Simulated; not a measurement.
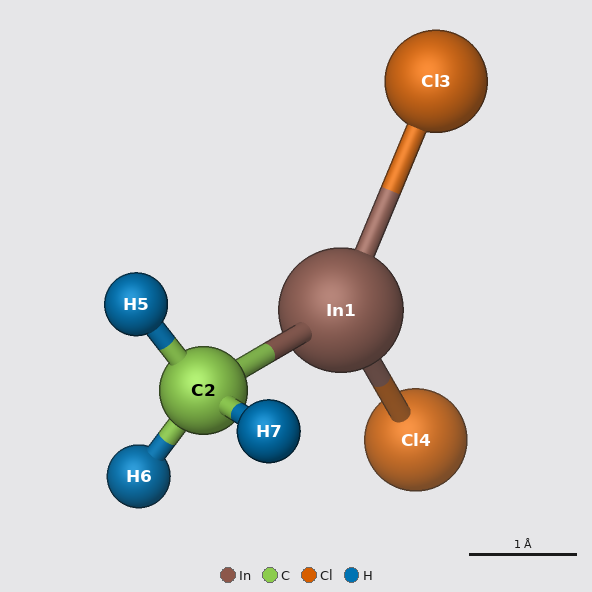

The view is orthographic, and the bar gives the scale. The computed structure is the end point of a PBE0-D4/def2-TZVP optimisation.

Give an XYZ file in the frame of the picture: x to the right, y up, z towards the viewer, origin at the mean of the atomic positions.

```xyz
7
CH3Cl2In
In   0.60   0.35  -0.71
C   -0.69  -0.40   0.80
Cl   1.49   2.50  -0.72
Cl   1.30  -0.86  -2.56
H   -1.32   0.41   1.17
H   -1.30  -1.21   0.39
H   -0.08  -0.78   1.62
```

The PBE0-D4/def2-TZVP relaxation behind this (7 atoms in its input) took 9.5 s of wall time on 8 threads of Arm Neoverse V1. The host was shared with other jobs. The program was a development build.
